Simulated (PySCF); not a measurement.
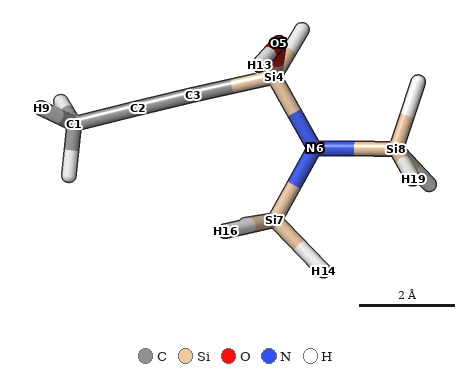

**Figure 1.** The structure (stick view, seen at a tilt; atoms are numbered from 1 in the order of the input).

# C3H11NOSi3: NMR shielding calculation

System: C3H11NOSi3.
Method: GIAO WP04/pcSseg-1 NMR shielding, non-relativistic, gas phase (PySCF 2.14.0).

The geometry comes from this level: PBE0-D3(BJ)/def2-SVP. It belongs to a series of runs on one base structure; here: constitutional isomer. Figures and captions count atoms from 1; the log counts them from 0 in places.

### Input file
```
{"job": {"kind": "nmr", "xc": "WP04", "basis": "pcSseg-1", "pop": false}, "charge": 0, "multiplicity": 1}
C      3.580646    -0.686619     1.202192
C      2.263028    -0.098172     1.064859
C      1.150869     0.388681     0.944610
Si    -0.526681     1.089931     0.751002
O     -0.471050     2.649068     0.181169
N     -1.366015     0.019829    -0.342956
Si    -0.542707    -1.305233    -1.150437
Si    -3.061455     0.320519    -0.693218
H      4.366730     0.041651     0.949228
H      3.752398    -1.027223     2.235047
H      3.692459    -1.555168     0.534591
H     -1.226232     1.207664     2.051155
H      0.033760     2.786945    -0.626279
H     -1.545418    -1.912923    -2.081391
H     -0.077046    -2.358081    -0.200318
H      0.622400    -0.834445    -1.958427
H     -3.871344    -0.921157    -0.504487
H     -3.541716     1.372579     0.250790
H     -3.263280     0.795380    -2.096610
```

The first line tells a small driver script what to run in PySCF; the rest is the geometry in Å.

Command:
```bash
OMP_NUM_THREADS=1 python <driver script> task.json out
```

### What the program printed
```
coarse grid: 17104 points
cycle   1  E = -1134.5262048389  dE =  5.969e-01  |g| = 1.298e+00  |ddm| = 4.334e+00
cycle   2  E = -1133.9046042838  dE =  6.216e-01  |g| = 2.109e+00  |ddm| = 2.726e+00
cycle   3  E = -1134.8223261625  dE = -9.177e-01  |g| = 2.929e-01  |ddm| = 2.121e+00
cycle   4  E = -1134.8352024095  dE = -1.288e-02  |g| = 1.933e-01  |ddm| = 4.143e-01
cycle   5  E = -1134.8424062460  dE = -7.204e-03  |g| = 9.812e-02  |ddm| = 1.745e-01
cycle   6  E = -1134.8447485919  dE = -2.342e-03  |g| = 1.029e-02  |ddm| = 8.415e-02
cycle   7  E = -1134.8447733678  dE = -2.478e-05  |g| = 3.021e-03  |ddm| = 1.475e-02
cycle   8  E = -1134.8447749959  dE = -1.628e-06  |g| = 1.501e-03  |ddm| = 3.641e-03
final grid: 150696 points
cycle   9  E = -1134.9172959768  dE = -3.379e-05  |g| = 5.591e-03  |ddm| = 4.573e-02
cycle  10  E = -1134.9172935963  dE =  2.380e-06  |g| = 6.277e-03  |ddm| = 1.080e-02
cycle  11  E = -1134.9173029287  dE = -9.332e-06  |g| = 1.555e-03  |ddm| = 5.588e-03
cycle  12  E = -1134.9173034517  dE = -5.230e-07  |g| = 5.209e-04  |ddm| = 1.332e-03
cycle  13  E = -1134.9173035095  dE = -5.781e-08  |g| = 1.874e-04  |ddm| = 4.336e-04
cycle  14  E = -1134.9173035160  dE = -6.477e-09  |g| = 4.928e-05  |ddm| = 1.493e-04
cycle  15  E = -1134.9173035165  dE = -4.857e-10  |g| = 1.174e-05  |ddm| = 5.316e-05
```

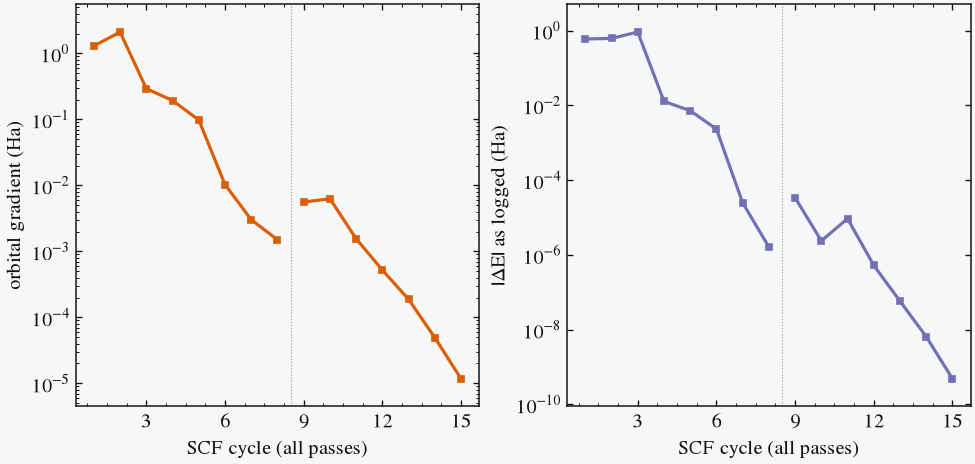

**Figure 2.** Convergence of the self-consistent field: orbital gradient and size of the energy change against the SCF cycle. The dotted line marks the change from a coarse to the final integration grid. The first 8 cycles use a coarse grid, the final grid takes over at cycle 9, and the field converges after 15 cycles in all.

```
converged SCF energy = -1134.9173035165

GIAO shielding tensors (ppm)
atom      isotropic    diamagn.    paramagn.     s11        s22        s33       span
  0 C      164.661     254.552     -89.891    155.806    156.053    182.122     26.316
  1 C       66.973     274.674    -207.700    -31.730    -27.204    259.854    291.585
  2 C       93.637     259.435    -165.798      3.447      9.100    268.365    264.918
  3 Si     396.352     885.955    -489.602    365.737    408.383    414.936     49.199
  4 O      264.521     393.235    -128.714    235.174    268.011    290.378     55.205
  5 N      237.462     339.719    -102.257    199.221    246.826    266.338     67.118
  6 Si     392.564     884.270    -491.706    361.093    373.911    442.687     81.593
  7 Si     390.411     880.464    -490.054    358.122    371.109    442.001     83.879
  8 H       29.597      26.880       2.717     25.022     27.804     35.964     10.942
  9 H       29.580      26.541       3.039     25.047     27.703     35.990     10.943
 10 H       29.585      32.343      -2.758     24.810     28.595     35.350     10.540
 11 H       27.612      31.884      -4.272     24.523     25.355     32.957      8.434
 12 H       30.041      34.379      -4.338     23.436     25.649     41.038     17.602
 13 H       27.734      31.081      -3.347     24.139     26.679     32.384      8.245
 14 H       27.573      33.189      -5.616     24.373     26.100     32.246      7.874
 15 H       27.540      33.763      -6.223     24.452     26.131     32.036      7.584
 16 H       27.680      28.764      -1.084     24.220     25.768     33.052      8.832
 17 H       27.565      28.495      -0.930     23.929     26.677     32.090      8.161
 18 H       27.681      28.922      -1.241     24.163     25.694     33.186      9.023
```

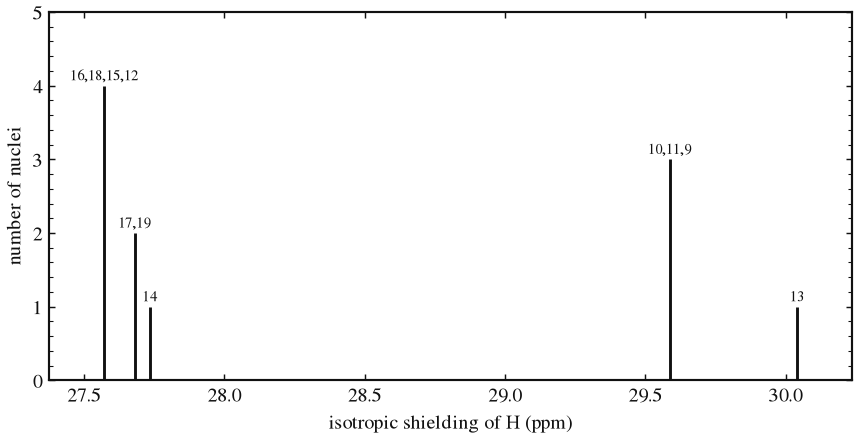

**Figure 3.** Isotropic shieldings of the hydrogen nuclei in this fixed geometry, labelled by atom number; shielding grows to the right, so chemical shift grows to the left. The least shielded is H16 (27.5 ppm), the most shielded H13 (30.0 ppm).

### Key numbers

| quantity | value |
| --- | --- |
| outcome | converged |
| total energy | −1134.917304 hartree |
| HOMO | −8.68 eV |
| LUMO | −2.04 eV |
| dipole moment | 2.79 D |
| isotropic shielding, C | 67.0 to 164.7 ppm |
| isotropic shielding, Si | 390.4 to 396.4 ppm |
| isotropic shielding, O | 264.5 ppm |
| isotropic shielding, N | 237.5 ppm |
| isotropic shielding, H | 27.5 to 30.0 ppm |
| hardware | 1 CPU thread, shared host |
| wall time | 73 s |
| peak memory | 1 GiB |

Hardware used: one thread of Arm Neoverse N1. The machine was shared with other jobs.
